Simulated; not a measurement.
# Layer-resolved density of states of 1T-SnBr₂ monolayer

The density of states of 1T-SnBr₂ monolayer, projected onto the atoms of each layer (PBE-D3(BJ), 36 × 36 k-points in the plane). Symbols along the top name the layers, the dashed line is the valence edge. The brightest or darkest 1 % of values share one colour.

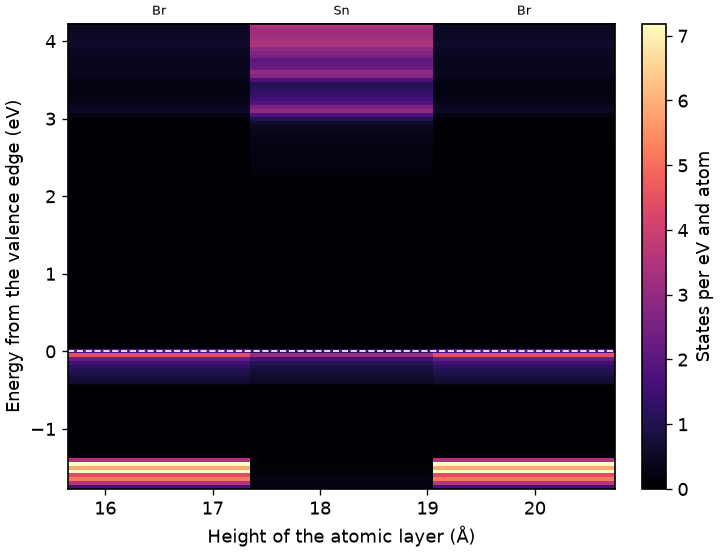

On this mesh of k-points the gap is 2.28 eV, and no layer has states in it. In the top 1 eV of the valence band the Br layers at 16.5 and 19.9 Å have the most states per atom (0.73 per eV), in the lowest 1 eV of the conduction band the Sn layer at 18.2 Å (0.75). Spin–orbit coupling is left out. Whether such a sheet can be made isn't tested here.

Values given without a source come from calculations.

Run time: 63 s on 4 threads of Arm Neoverse V1, shared host (SCF, bands and DOS, PBE-D3(BJ), SnBr2, 3 atoms, k-mesh 36×36×1, cutoff 420 eV).
